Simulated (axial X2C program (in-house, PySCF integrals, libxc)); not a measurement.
# Relativistic diatomic calculation, with input and output: PtSe⁺

System: PtSe⁺, single determinant with Ω = 3/2.
Method: PBE0, two-component X2C with atomic mean-field Coulomb and Gaunt terms, Pt dyall-cv3z, Se dyall-cv3z (cores contracted) (axial X2C program (in-house, PySCF integrals, libxc)).

Summary:

| quantity | value |
| --- | --- |
| outcome | converged |
| bond length rₑ | 2.213 Å |
| ωₑ | 305.4 cm⁻¹ |
| energy at the minimum | −20845.93016 hartree |
| depth below the fragments | 3.73 eV |
| hardware | 1 CPU thread, shared host |
| wall time | 12 s |

Notes:

To bear in mind: 5 of the 10 points asked for were kept.

Input:
```
{"zs": [78, 34], "q": 1, "bas": ["dyall-cv3z", "dyall-cv3z"], "levels": ["PBE0", "HF", "TPSS"], "cc": true, "r0": 2.19, "thr": -2.0, "nmax": 90, "npts": 10, "nst": 2, "ntry": 6}
```

The line is the task of a batch: nuclear charges, charge, bases, the levels to run, a first guess of the distance and further settings. This report covers PBE0 with spin-orbit coupling. The log is that of the reference distance 2.223 Å.

Launched within a batch (the task file carries these settings):
```bash
python <driver script> task.json out
```

Output:
```
two-component X2C + atomic mean field  PBE0
basis functions 280  fitting functions 1448  grid points 5798
iter        total energy     max residual
   1     -20842.291504643     3.45e+01
   2     -20845.922584131     1.32e-02
   3     -20845.919465650     2.03e-02
   4     -20845.929911803     2.96e-03
   5     -20845.929733033     3.25e-03
   6     -20845.930122482     4.04e-04
   7     -20845.930124443     1.64e-04
   8     -20845.930125430     8.79e-05
   9     -20845.930125683     1.50e-05
  10     -20845.930125742     5.24e-06
  11     -20845.930125744     1.75e-06
  12     -20845.930125745     1.08e-06
converged
one-electron -29842.23924027  Coulomb 8832.07244075  exact exchange -110.55327231  xc functional -338.72296250  nuclear repulsion 631.29912882  atomic mean-field constant -17.78622023
```

The points of the curve:

```csv
R (Å),E (hartree),"dipole (D; origin at the first atom, positive when the second is positive)",highest filled (eV),lowest empty (eV)
2.090,−20845.923426,3.05,−13.47,−11.04
2.156,−20845.928891,3.23,−13.53,−10.92
2.223,−20845.930126,3.44,−13.58,−10.80
2.301,−20845.927780,3.69,−13.61,−10.65
2.379,−20845.922721,3.96,−13.46,−10.50
```

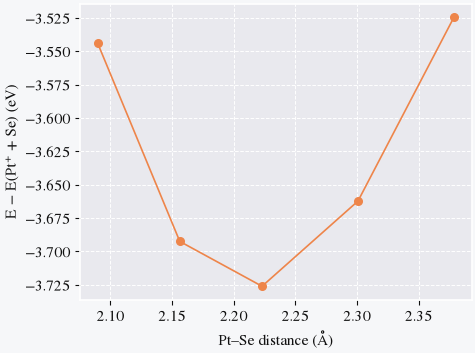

**Figure 1.** Energy at 5 bond lengths, for one set of occupations held fixed; the line joins the points. A polynomial of degree 3 through 5 points gives rₑ = 2.213 Å, ωₑ = 305.4 cm⁻¹ and Bₑ = 0.06073 cm⁻¹. The minimum lies 3.73 eV below Pt⁺ + Se, each computed as one determinant at the same level.

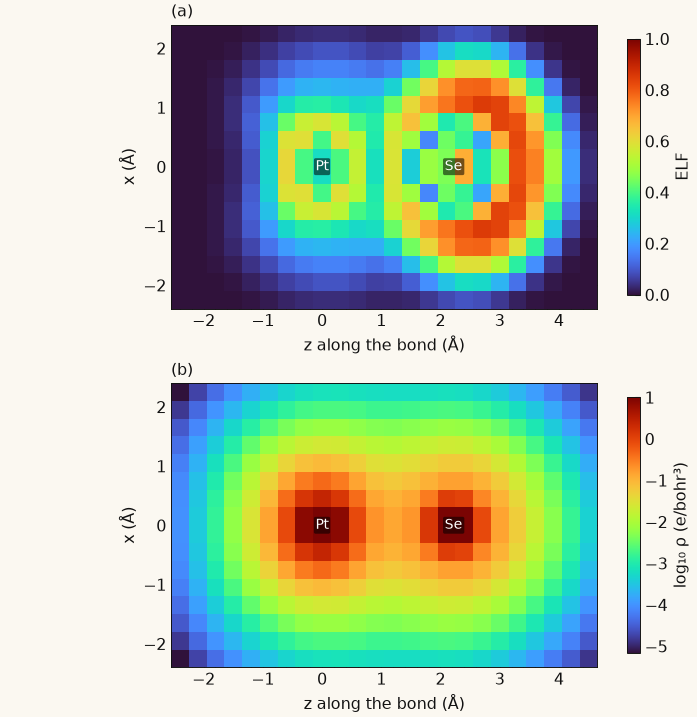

**Figure 2.** (a) electron localisation function; (b) electron density on a logarithmic scale, in a plane that holds the axis, at 2.22 Å, on points 0.3 Å apart (one half computed, the other mirrored); the structure near the nuclei is finer than these points.

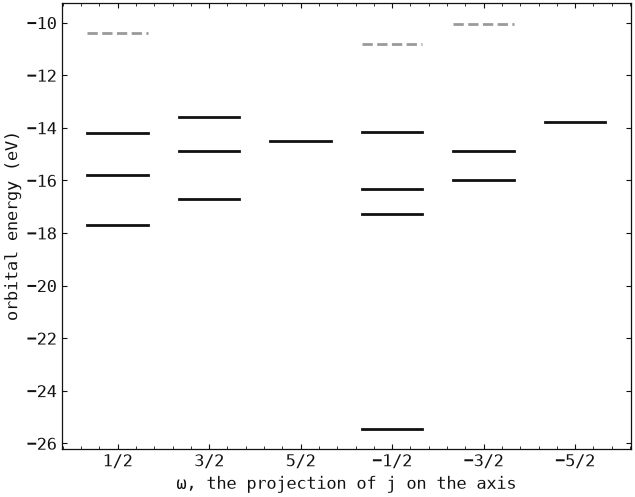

**Figure 3.** Orbital energies near the frontier at 2.22 Å, filled (solid) and empty (dashed). The highest filled spinor (3/2; 47 % Pt d, 45 % Se p) lies at −13.58 eV, the lowest empty one (−1/2; 53 % Pt d, 30 % Pt s) at −10.80 eV.
